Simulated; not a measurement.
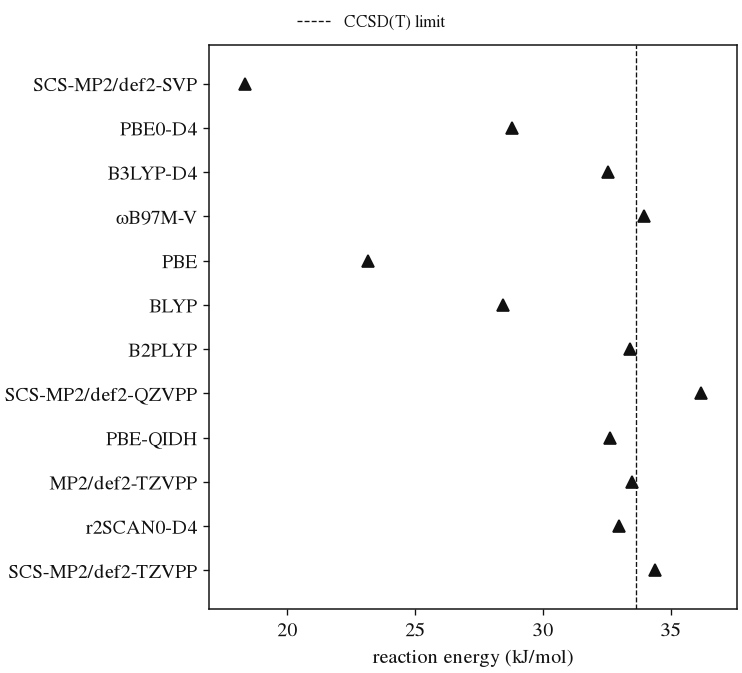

Electronic reaction energy of B₂H₃SeCl (ClBB[SeH]) + BSiH₃ClF (B[SiH](F)Cl) → B₂SiH₄ClF (B[SiH](F)BCl) + BH₂SeCl (ClB[SeH]) (SMILES in brackets) at several levels (functionals in def2-TZVPP unless a basis is named), isolated molecules at PBE0-D4 triple-zeta geometries, minima by their frequencies, no zero-point or thermal terms. The line is frozen-core CCSD(T) at the basis limit (MP2 extrapolated from triple and quadruple zeta, plus CCSD(T) less MP2 in a smaller set). B2PLYP and PBE-QIDH hold a correlation term that converges slowly with the basis, so part of the distance to the limit is basis error. No dispersion term is added to PBE, BLYP, B2PLYP and PBE-QIDH. The distance of SCS-MP2/def2-SVP, SCS-MP2/def2-QZVPP, MP2/def2-TZVPP and SCS-MP2/def2-TZVPP to the limit includes basis error.

### What range do the values span, the line included?

From 18.4 kJ/mol (SCS-MP2/def2-SVP) to 36.2 kJ/mol (SCS-MP2/def2-QZVPP).

### What do zero-point energy and temperature add?

Zero-point change −1.5 kJ/mol; at 298.15 K and 1 bar the CCSD(T) limit plus thermal terms gives an enthalpy of reaction of 32.5 and a free energy of 32.6 kJ/mol (harmonic PBE0-D4 modes, ideal gas).

Note: no scalar relativity up to krypton; outer-core shells are correlated without core-valence functions, which makes the correlated values less sure; one conformer of each flexible molecule.
